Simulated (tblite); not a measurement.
# C$_{4}$H$_{10}$FGe: geometry relaxation (part 1 of 4)

- system: C$_{4}$H$_{10}$FGe, multiplicity 2
- method: GFN2-xTB geometry optimisation, gas phase (tblite 0.8.0)

It belongs to a series of runs on one base structure; here: H removed from Ge.

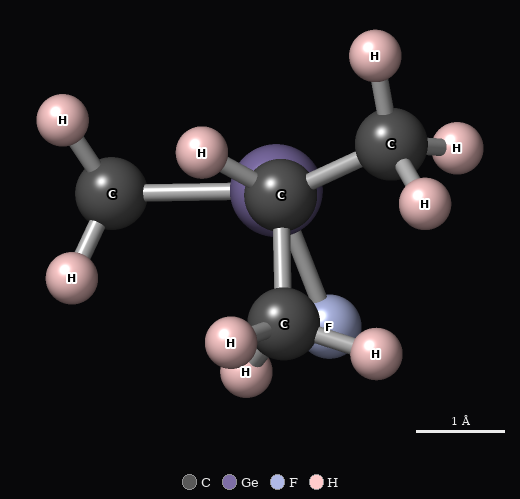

*The starting structure (ball-and-stick view, seen at a tilt). Sticks mark near contacts.*

Bond lengths as drawn: C–C 1.50 to 1.51 Å, C–Ge 1.96 Å, C–H 1.10 to 1.13 Å and F–Ge 1.76 Å.

Input file:
```
{"job": {"kind": "relax", "xc": "GFN2-xTB", "basis": "xTB"}, "charge": 0, "multiplicity": 2}
C     -0.858500     1.232900     0.250500
C     -0.602000    -0.257300     0.341700
C     -1.877400    -0.916300    -0.104800
Ge     0.887400    -0.605500    -0.876400
C      2.555800    -0.401000     0.140200
F      0.935700     0.749700    -1.998800
H     -1.666700     1.448000    -0.501700
H      0.093300     1.690800    -0.115900
H     -1.136300     1.665900     1.242900
H     -0.356000    -0.543800     1.399100
H     -2.723400    -0.175200    -0.000600
H     -1.782300    -1.096400    -1.185500
H     -2.079100    -1.817700     0.495500
H      2.652300     0.656600     0.475600
H      3.375300    -0.545200    -0.585100
H      2.574200    -1.076500     1.011900
```

The first line tells a small driver script what to run in tblite; the rest is the geometry in Å.

Hardware: 1 CPU thread, shared host.

Launch command:
```bash
OMP_NUM_THREADS=1 python <driver script> task.json out
```

The program's output:
```
step      E/eV     max force
  0    -552.51738    2.341
  1    -552.79601    1.588
  2    -552.97280    0.748
  3    -553.02817    0.697
  4    -553.09858    0.583
  5    -553.13560    0.504
  6    -553.16673    0.512
  7    -553.19246    0.361
  8    -553.21238    0.439
  9    -553.22836    0.371
 10    -553.24321    0.355
 11    -553.25349    0.267
 12    -553.26069    0.212
 13    -553.26673    0.193
 14    -553.27161    0.207
 15    -553.27586    0.199
 16    -553.28013    0.144
 17    -553.28416    0.132
 18    -553.28733    0.141
 19    -553.29003    0.165
 20    -553.29353    0.174
 21    -553.29949    0.255
 22    -553.30821    0.281
 23    -553.31567    0.185
 24    -553.32054    0.143
 25    -553.32444    0.169
 26    -553.32904    0.255
 27    -553.33477    0.264
 28    -553.34101    0.201
 29    -553.34673    0.205
 30    -553.35250    0.217
 31    -553.35745    0.285
 32    -553.36408    0.246
 33    -553.37164    0.172
 34    -553.37503    0.151
 35    -553.37815    0.138
 36    -553.38141    0.160
 37    -553.38509    0.127
 38    -553.39123    0.181
 39    -553.39369    0.134
 40    -553.39630    0.090
 41    -553.39744    0.093
 42    -553.39846    0.089
 43    -553.39946    0.088
 44    -553.40059    0.085
 45    -553.40176    0.077
 46    -553.40280    0.089
 47    -553.40365    0.074
 48    -553.40426    0.068
 49    -553.40462    0.046
 50    -553.40481    0.028
 51    -553.40492    0.022
 52    -553.40499    0.020
 53    -553.40506    0.028
 54    -553.40512    0.028
 55    -553.40519    0.021
 56    -553.40526    0.017
 57    -553.40532    0.017
 58    -553.40537    0.015
 59    -553.40540    0.015
 60    -553.40544    0.014
 61    -553.40549    0.016
 62    -553.40555    0.021
 63    -553.40562    0.019
 64    -553.40568    0.017
 65    -553.40574    0.016
 66    -553.40580    0.014
 67    -553.40583    0.015
 68    -553.40587    0.016
 69    -553.40592    0.018
 70    -553.40602    0.026
 71    -553.40620    0.036
 72    -553.40647    0.044
 73    -553.40680    0.044
 74    -553.40717    0.045
 75    -553.40759    0.054
 76    -553.40807    0.049
 77    -553.40851    0.045
 78    -553.40885    0.049
 79    -553.40910    0.041
 80    -553.40933    0.056
 81    -553.40953    0.039
 82    -553.40979    0.055
 83    -553.41009    0.052
 84    -553.41034    0.047
 85    -553.41061    0.054
 86    -553.41100    0.053
 87    -553.41136    0.052
 88    -553.41164    0.046
 89    -553.41197    0.048
 90    -553.41231    0.044
 91    -553.41278    0.040
 92    -553.41308    0.048
 93    -553.41347    0.056
 94    -553.41379    0.052
 95    -553.41403    0.054
 96    -553.41422    0.064
 97    -553.41446    0.044
 98    -553.41491    0.053
 99    -553.41528    0.054
100    -553.41575    0.050
101    -553.41622    0.052
102    -553.41679    0.064
103    -553.41690    0.068
104    -553.41771    0.058
105    -553.41827    0.056
106    -553.41948    0.049
107    -553.41996    0.048
108    -553.42052    0.043
109    -553.42092    0.036
110    -553.42120    0.041
111    -553.42142    0.032
112    -553.42162    0.032
113    -553.42183    0.030
114    -553.42207    0.034
115    -553.42239    0.059
116    -553.42274    0.059
117    -553.42307    0.063
118    -553.42335    0.041
119    -553.42360    0.037
120    -553.42381    0.033
121    -553.42399    0.038
122    -553.42417    0.034
123    -553.42439    0.044
124    -553.42463    0.039
125    -553.42484    0.023
126    -553.42498    0.021
127    -553.42509    0.023
128    -553.42519    0.022
129    -553.42526    0.018
130    -553.42532    0.021
131    -553.42536    0.019
132    -553.42542    0.018
133    -553.42551    0.021
134    -553.42566    0.024
135    -553.42588    0.032
136    -553.42616    0.040
137    -553.42655    0.046
138    -553.42705    0.064
139    -553.42767    0.108
140    -553.42857    0.096
141    -553.42950    0.126
142    -553.43035    0.084
143    -553.43086    0.060
144    -553.43151    0.073
145    -553.43188    0.042
146    -553.43205    0.053
147    -553.43222    0.025
148    -553.43228    0.024
149    -553.43232    0.025
150    -553.43237    0.024
151    -553.43242    0.025
152    -553.43247    0.019
153    -553.43251    0.015
154    -553.43254    0.010
```

Trajectory as extended XYZ (Å, eV, eV/Å), 50 of the 155 frames kept, from step=0 to step=154:
```
16
Properties=species:S:1:pos:R:3:forces:R:3 step=0 energy=-552.51738
C    -0.8585    1.2329    0.2505    0.5000   1.2200  -0.0710
C    -0.6020   -0.2573    0.3417   -1.4620   0.7390   1.6410
C    -1.8774   -0.9163   -0.1048   -1.1590   0.0370   0.0310
Ge    0.8874   -0.6055   -0.8764    0.5830  -2.0640  -0.9370
C     2.5558   -0.4010    0.1402    1.0860   0.9980   0.3410
F     0.9357    0.7497   -1.9988    0.0900   0.7540  -0.4480
H    -1.6667    1.4480   -0.5017    0.9670  -0.0120   0.7500
H     0.0933    1.6908   -0.1159   -0.9310   0.3560   0.5440
H    -1.1363    1.6659    1.2429    0.1790  -0.2300  -0.8690
H    -0.3560   -0.5438    1.3991    0.0310   0.1650  -0.8990
H    -2.7234   -0.1752   -0.0006    0.5660  -1.1370   0.1610
H    -1.7823   -1.0964   -1.1855   -0.3820  -0.4340   0.3750
H    -2.0791   -1.8177    0.4955   -0.1280   0.2200  -0.6790
H     2.6523    0.6566    0.4756   -0.1050  -0.6710  -0.0100
H     3.3753   -0.5452   -0.5851   -0.1120  -0.2680   0.7220
H     2.5742   -1.0765    1.0119    0.2770   0.3270  -0.6530
16
Properties=species:S:1:pos:R:3:forces:R:3 step=3 energy=-553.02817
C    -0.8431    1.2685    0.2556    0.0380  -0.1020   0.1030
C    -0.6735   -0.2171    0.3823    0.1650  -0.1420  -0.3330
C    -1.9112   -0.9181   -0.1014   -0.0090  -0.0280   0.0540
Ge    0.9120   -0.7116   -0.9215    0.0450  -0.2020  -0.1880
C     2.5946   -0.3711    0.1474   -0.1690  -0.0600  -0.2480
F     0.9419    0.7838   -2.0192    0.0720  -0.1190   0.0380
H    -1.6200    1.4569   -0.4705   -0.0410   0.3210  -0.1870
H     0.0661    1.7274   -0.0913    0.2580   0.4410   0.1110
H    -1.1308    1.6700    1.2124   -0.0900   0.3920   0.3050
H    -0.3514   -0.5379    1.3712    0.0380   0.0410  -0.0110
H    -2.7259   -0.2247    0.0123   -0.6760  -0.1050   0.1330
H    -1.8081   -1.1236   -1.1652   -0.2550  -0.2190  -0.0160
H    -2.0935   -1.8194    0.4611   -0.1750  -0.3460  -0.0690
H     2.6492    0.6485    0.4850   -0.0020   0.2800   0.1310
H     3.3908   -0.5623   -0.5497    0.5610  -0.1030   0.1220
H     2.5953   -1.0603    0.9802    0.2390  -0.0490   0.0530
16
Properties=species:S:1:pos:R:3:forces:R:3 step=6 energy=-553.16673
C    -0.8320    1.2879    0.2683   -0.0560   0.1510  -0.0570
C    -0.6904   -0.2121    0.3638    0.0330   0.0180  -0.1340
C    -1.9431   -0.9264   -0.0930   -0.1740  -0.0490  -0.0020
Ge    0.9325   -0.7800   -0.9691   -0.0100   0.5010   0.1040
C     2.6073   -0.3634    0.1244    0.2510  -0.0800   0.0560
F     0.9553    0.7768   -2.0226    0.0500  -0.3620   0.0980
H    -1.5956    1.5053   -0.4745    0.0400   0.1900  -0.0200
H     0.0784    1.7957   -0.0569   -0.0260  -0.1370   0.2010
H    -1.1367    1.7166    1.2273    0.0230  -0.0700  -0.0800
H    -0.3434   -0.5304    1.3502    0.0120  -0.0150  -0.1580
H    -2.8080   -0.2726    0.0363   -0.0340  -0.1960   0.0450
H    -1.8591   -1.1630   -1.1553   -0.2130   0.0740  -0.0110
H    -2.1205   -1.8605    0.4345    0.0590   0.0020   0.0820
H     2.6456    0.6652    0.4974   -0.0520  -0.2830  -0.2550
H     3.4664   -0.5773   -0.5081    0.1040   0.2060   0.1230
H     2.6358   -1.0530    0.9660   -0.0070   0.0480   0.0070
16
Properties=species:S:1:pos:R:3:forces:R:3 step=9 energy=-553.22836
C    -0.8362    1.3064    0.2676   -0.0520  -0.0910  -0.0300
C    -0.6941   -0.2085    0.3335   -0.3230   0.1780   0.0440
C    -1.9699   -0.9367   -0.0901    0.1220   0.0060  -0.0360
Ge    0.9380   -0.7489   -0.9693   -0.0150  -0.2110   0.2430
C     2.6370   -0.3760    0.1170    0.0520  -0.0730   0.0240
F     0.9689    0.7306   -2.0143    0.0680   0.1580  -0.1740
H    -1.5834    1.5548   -0.4831    0.0510   0.1050   0.0140
H     0.0877    1.8096   -0.0176    0.0310  -0.1270   0.0640
H    -1.1397    1.7295    1.2292   -0.0760  -0.1680  -0.0620
H    -0.3393   -0.5285    1.3195   -0.0400   0.0090  -0.1860
H    -2.8546   -0.3143    0.0550    0.1000  -0.0400   0.1050
H    -1.9113   -1.1706   -1.1546   -0.1450   0.0630  -0.0210
H    -2.1233   -1.8795    0.4359    0.1470   0.1090   0.0610
H     2.6377    0.6474    0.4726   -0.0240   0.0920  -0.0600
H     3.5214   -0.5580   -0.4791    0.1160   0.0620  -0.0700
H     2.6535   -1.0483    0.9664   -0.0130  -0.0720   0.0840
16
Properties=species:S:1:pos:R:3:forces:R:3 step=13 energy=-553.26673
C    -0.8476    1.3166    0.2629   -0.0200   0.0460   0.0070
C    -0.7329   -0.1886    0.3127    0.1540  -0.0740  -0.0900
C    -1.9851   -0.9416   -0.0937   -0.0880   0.0250   0.0010
Ge    0.9422   -0.7671   -0.9425    0.0410  -0.0070  -0.1580
C     2.6694   -0.3891    0.1173   -0.0150   0.0590   0.0390
F     0.9932    0.7197   -2.0356    0.0550  -0.0820   0.0320
H    -1.5679    1.6129   -0.4935    0.0120   0.0390  -0.0550
H     0.1013    1.7966    0.0227    0.0050  -0.0820   0.0140
H    -1.1624    1.7138    1.2282   -0.1240  -0.0420   0.0340
H    -0.3454   -0.5248    1.2739   -0.0660   0.0170   0.0890
H    -2.8784   -0.3485    0.0912   -0.0260   0.0820   0.0960
H    -1.9741   -1.1666   -1.1606   -0.0290   0.0380  -0.0200
H    -2.0949   -1.8798    0.4467    0.1230  -0.0160  -0.0060
H     2.6282    0.6460    0.4461    0.0110  -0.0210   0.0250
H     3.5757   -0.5367   -0.4651   -0.1240  -0.0380   0.0140
H     2.6709   -1.0536    0.9780    0.0910   0.0540  -0.0230
16
Properties=species:S:1:pos:R:3:forces:R:3 step=16 energy=-553.28013
C    -0.8552    1.3200    0.2611    0.0250  -0.0790  -0.0230
C    -0.7297   -0.1907    0.2947   -0.0910   0.0590   0.0510
C    -1.9951   -0.9380   -0.0954    0.0820   0.0200   0.0310
Ge    0.9490   -0.7807   -0.9509    0.0380   0.1000  -0.0670
C     2.6732   -0.3870    0.1223   -0.0590  -0.0080  -0.0180
F     1.0112    0.7100   -2.0427    0.0420  -0.1150   0.0490
H    -1.5611    1.6370   -0.5058    0.0930  -0.0530   0.0320
H     0.1084    1.7772    0.0373   -0.0510   0.0570   0.0780
H    -1.1915    1.6976    1.2321   -0.0120  -0.0550  -0.1320
H    -0.3594   -0.5202    1.2698   -0.0260   0.0290  -0.0510
H    -2.8852   -0.3440    0.1203    0.0800  -0.0420   0.0570
H    -2.0001   -1.1566   -1.1658   -0.0690   0.0530   0.0720
H    -2.0632   -1.8789    0.4499   -0.0270   0.0070  -0.0960
H     2.6268    0.6492    0.4431    0.0030  -0.0060   0.0360
H     3.5747   -0.5359   -0.4641   -0.0690  -0.0170  -0.0300
H     2.6896   -1.0500    0.9827    0.0410   0.0520   0.0110
16
Properties=species:S:1:pos:R:3:forces:R:3 step=19 energy=-553.29003
C    -0.8578    1.3169    0.2566    0.0260   0.0170  -0.0240
C    -0.7363   -0.1869    0.2835    0.0400  -0.0370  -0.0020
C    -1.9982   -0.9338   -0.0926   -0.0050  -0.0280   0.0030
Ge    0.9587   -0.7826   -0.9643   -0.0570  -0.0630   0.1410
C     2.6714   -0.3858    0.1235   -0.0160  -0.0050  -0.0050
F     1.0336    0.6872   -2.0440    0.0440   0.0600  -0.0610
H    -1.5432    1.6534   -0.5154    0.0100  -0.0650  -0.0950
H     0.1100    1.7724    0.0634    0.0420   0.1050   0.0650
H    -1.2185    1.6796    1.2204   -0.0240   0.0180  -0.0050
H    -0.3722   -0.5131    1.2588    0.0700  -0.0170   0.0130
H    -2.8849   -0.3497    0.1546    0.0210  -0.0230   0.0670
H    -2.0347   -1.1417   -1.1619   -0.0310   0.0690  -0.0170
H    -2.0419   -1.8809    0.4395   -0.0660  -0.0670  -0.0500
H     2.6255    0.6501    0.4441    0.0020   0.0210   0.0110
H     3.5696   -0.5362   -0.4656   -0.0190   0.0170  -0.0750
H     2.7114   -1.0400    0.9882   -0.0370  -0.0020   0.0330
16
Properties=species:S:1:pos:R:3:forces:R:3 step=22 energy=-553.30821
C    -0.8546    1.3151    0.2404   -0.0060   0.1580   0.0650
C    -0.7422   -0.1856    0.2634    0.2610  -0.0850  -0.0580
C    -2.0048   -0.9328   -0.0851   -0.1630  -0.0120  -0.0290
Ge    0.9631   -0.8011   -0.9535   -0.0800   0.0040   0.0530
C     2.6656   -0.3840    0.1267    0.1460   0.0530   0.1290
F     1.0934    0.6528   -2.0625   -0.0130   0.0010  -0.0040
H    -1.4968    1.6655   -0.5611    0.0510  -0.0510  -0.1350
H     0.1206    1.7946    0.1397   -0.0630  -0.0720  -0.0270
H    -1.2815    1.6465    1.1876   -0.0780   0.0940   0.0360
H    -0.3768   -0.5033    1.2373    0.1270  -0.0730   0.1310
H    -2.8760   -0.3716    0.2482   -0.0780   0.0180   0.0780
H    -2.1181   -1.0883   -1.1565    0.0580   0.0950  -0.0690
H    -2.0190   -1.9052    0.3989    0.0010  -0.0920  -0.0180
H     2.6231    0.6557    0.4482   -0.0070  -0.0540  -0.0960
H     3.5502   -0.5313   -0.4901   -0.0870   0.0480   0.0250
H     2.7460   -1.0181    1.0070   -0.0700  -0.0310  -0.0820
16
Properties=species:S:1:pos:R:3:forces:R:3 step=25 energy=-553.32444
C    -0.8512    1.3141    0.2331   -0.0550  -0.0900   0.0200
C    -0.7198   -0.1953    0.2569   -0.1140   0.0380   0.1190
C    -2.0072   -0.9304   -0.0797    0.0600   0.0520   0.0410
Ge    0.9544   -0.8031   -0.9346    0.0490   0.0080  -0.0540
C     2.6595   -0.3783    0.1388   -0.0240  -0.0010  -0.0180
F     1.1288    0.6326   -2.0722   -0.0690  -0.0400   0.0410
H    -1.4597    1.6440   -0.6066    0.1060  -0.0250  -0.0130
H     0.1192    1.8080    0.1816   -0.0300  -0.0780  -0.0560
H    -1.3293    1.6327    1.1608   -0.0870   0.0900  -0.0290
H    -0.3633   -0.5055    1.2432    0.0520  -0.0380  -0.0210
H    -2.8591   -0.3764    0.3155   -0.0290  -0.0370   0.0350
H    -2.1538   -1.0315   -1.1555    0.0550   0.0930   0.0220
H    -2.0126   -1.9276    0.3607    0.0320   0.0420  -0.0710
H     2.6229    0.6602    0.4491   -0.0230   0.0690  -0.0500
H     3.5097   -0.5265   -0.5181    0.0820   0.0110   0.0570
H     2.7539   -1.0082    1.0156   -0.0060  -0.0950  -0.0230
16
Properties=species:S:1:pos:R:3:forces:R:3 step=28 energy=-553.34101
C    -0.8589    1.3077    0.2375    0.0330  -0.0050  -0.0520
C    -0.7179   -0.1976    0.2744   -0.1360   0.0150   0.0660
C    -2.0089   -0.9208   -0.0692    0.0230  -0.0240   0.0220
Ge    0.9549   -0.8072   -0.9302    0.0370  -0.0460   0.0100
C     2.6610   -0.3723    0.1462   -0.1190  -0.0620  -0.1490
F     1.1349    0.6134   -2.0711   -0.0750   0.0410  -0.0140
H    -1.4109    1.6232   -0.6453   -0.0500  -0.0440   0.0370
H     0.1095    1.8015    0.1988    0.0790  -0.0270   0.0840
H    -1.3798    1.6518    1.1368   -0.0100   0.0020  -0.1440
H    -0.3351   -0.5189    1.2484   -0.0750   0.0240  -0.0110
H    -2.8615   -0.3927    0.3687    0.0850  -0.0760  -0.0450
H    -2.1637   -0.9716   -1.1505    0.0180   0.1130   0.1330
H    -2.0056   -1.9404    0.3182    0.0430   0.0550  -0.0490
H     2.6170    0.6727    0.4347   -0.0110  -0.0280   0.0780
H     3.5032   -0.5181   -0.5187    0.1460  -0.0090   0.0290
H     2.7541   -1.0216    1.0100    0.0120   0.0700   0.0060
```

Timing: the GFN2-xTB geometry optimisation behind this (16 atoms in its input) took 0.73 s on one thread of Arm Neoverse V2, with a peak memory of 0.18 GiB. The machine was shared, so the time is rough.
